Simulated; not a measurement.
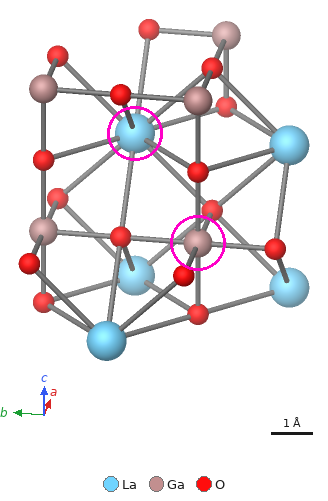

Perfect LaGaO$_{3}$. Style: ball-and-stick. Shown: the atoms within 4.9 Å of one point, in a slice 5.0 Å thick across the line of sight, from a free direction.

The calculation used DFT, PBEsol, PAW, plane waves. (plane-wave cutoff 420 eV; k-point mesh 1 × 1 × 1; mesh shifted by (0.25, 0.25, 0.25); collinear spin) Fermi-Dirac smearing of 0.01 eV. The axes drawn are those of the host's conventional cell.

A lanthanum atom is replaced by calcium and a gallium atom is replaced by lanthanum, the two sites 3.3 Å apart at the ringed places, in charge state 0. The supercell has 40 sites, and the atoms are relaxed at the host's cell.

Question: Predict the relaxed surroundings of the defect.

Answer: In the host the La atom has 12 O at 2.73 Å; the Ca atom ends with 7 O at 2.31 to 2.69 Å. In the host the Ga atom has 6 O at 1.93 Å; the La atom ends with 6 O at 2.15 to 2.33 Å. Of the host's atoms, an oxygen atom moves furthest from its site, by 0.92 Å. The Ca atom itself moves about 0.37 Å from where it was put, the exact value depending on how a shift of the host is counted. The La atom itself moves about 0.30 Å from where it was put, the exact value depending on how a shift of the host is counted. The cell's net moment is 1.00 μB.

The relaxed defect, seen from the same direction:

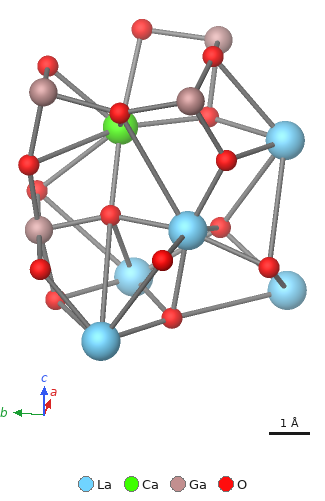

Limits of the set-up: the periodic images lie only 7.7 Å apart, so the values are limited by the cell's size.

The PBEsol relaxation behind this (40 atoms in its input) took 21 s of wall time on one NVIDIA GB300 GPU, with 8 threads of Arm Neoverse V2. Launch command: `dft run in.yaml --threads 8 --pin off --max-ram 118750MiB --runs-dir r --events-out ev --progress --plain --backend cuda --devices 0,`. The machine was shared, so the time is rough. The program was a development build.
